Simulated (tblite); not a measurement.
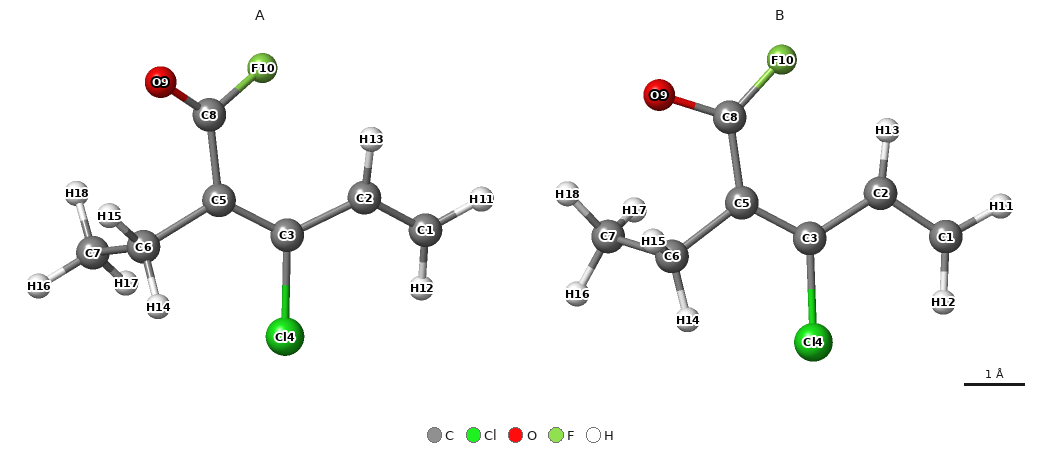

Two geometries of C₇H₈ClFO, drawn at one scale. One is the start of a relaxation, the other its converged end. The picture is a ball-and-stick view, seen face on.

These are results of GFN2-xTB geometry optimisation, gas phase in tblite 0.8.0, not measurements. 

### Which of the two is the end point?

Structure A is the relaxed one. H17 moves most after the best rigid fit: 1.24 Å. Largest moves by element: H 1.24 Å, O 0.78 Å, Cl 0.34 Å, C 0.33 Å, F 0.21 Å. Among the contacts that change: C8–O9 1.273 → 1.186 Å, C8–F10 1.323 → 1.372 Å, C3–C5 1.320 → 1.356 Å, C6–H15 1.126 → 1.091 Å. Among the angles between lasting bonds that change: C5–C8–F10 128.3° → 114.1°, C5–C8–O9 115.4° → 128.1°, C3–C2–H13 127.7° → 115.9°. Groups turn about C6–C7 by about 35°, C5–C6 by about 30°, C5–C8 by about 20°. After 123 geometry steps the energy has fallen by 25.3 kcal/mol.
